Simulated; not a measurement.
# Work function of Al(110) under Na

LDA in the unnamed code; the work function is that of the covered face.

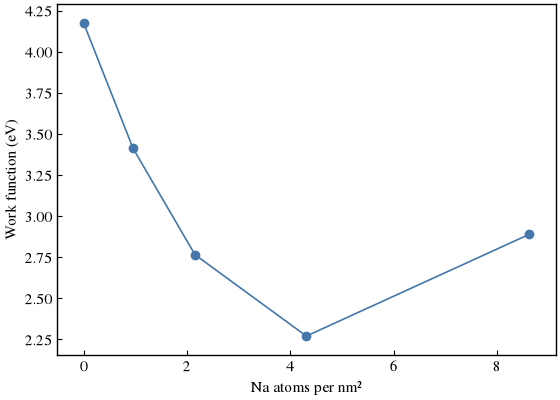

The clean face has 4.17 eV. With Na the work function falls to 2.27 eV at 4.3 per nm², and then rises again to 2.89 eV. The change per atom is largest for the thinnest layers; as the atoms come closer their dipoles weaken each other. Na was placed in hollows in every run. Whether layers this dense form on the real surface, or with other sites, isn't tested.

Values given without a source come from calculations.

Wall times in the study that this comes from, which may hold more runs than are used here (unnamed code, LDA, cutoff 420 eV), all on 4 threads of Arm Neoverse N1, shared host:

| run | formula | atoms | k-mesh | wall time |
| --- | --- | --- | --- | --- |
| relaxation of atoms | Al | 5 | 8×10×1 | 22 s |
| relaxation of atoms | NaAl45 | 46 | 3×4×1 | 13 min |
| relaxation of atoms and DOS | NaAl20 | 21 | 4×5×1 | 3.5 min |
| relaxation of atoms and DOS | NaAl10 | 22 | 4×5×1 | 3.5 min |
| relaxation of atoms | NaAl5 | 6 | 8×10×1 | 49 s |
